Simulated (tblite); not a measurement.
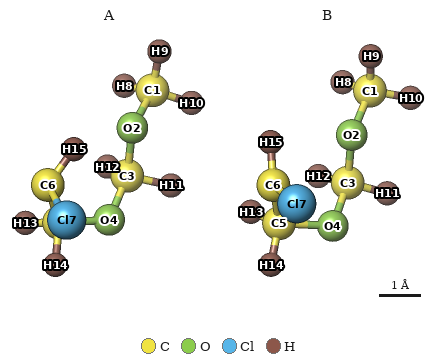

Two geometries of C4H8ClO2 (multiplicity 2), drawn at one scale. One is the start of a relaxation, the other its converged end. Style: ball-and-stick. Shown from a free direction.

All numbers below come from GFN2-xTB geometry optimisation, gas phase (tblite). 

Which one is relaxed?

Structure B is the relaxed one. The energy falls by 91.6 kJ/mol in 90 geometry steps. The atom that moves furthest after the best rigid fit is H15 (0.57 Å). Largest moves by element: H 0.57 Å, Cl 0.50 Å, C 0.23 Å, O 0.21 Å. Near-neighbour distances that change, for instance: C6–Cl7 1.807 → 1.685 Å, O4–C5 1.355 → 1.439 Å, C5–H14 1.152 → 1.093 Å, C3–H11 1.151 → 1.103 Å. Bond angles that change, for instance: C5–C6–Cl7 106.7° → 118.6°, Cl7–C6–H15 104.7° → 115.5°, C5–C6–H15 112.4° → 121.3°. Cost: 0.41 s on 1 thread of Arm Neoverse V2, with other jobs on the host.
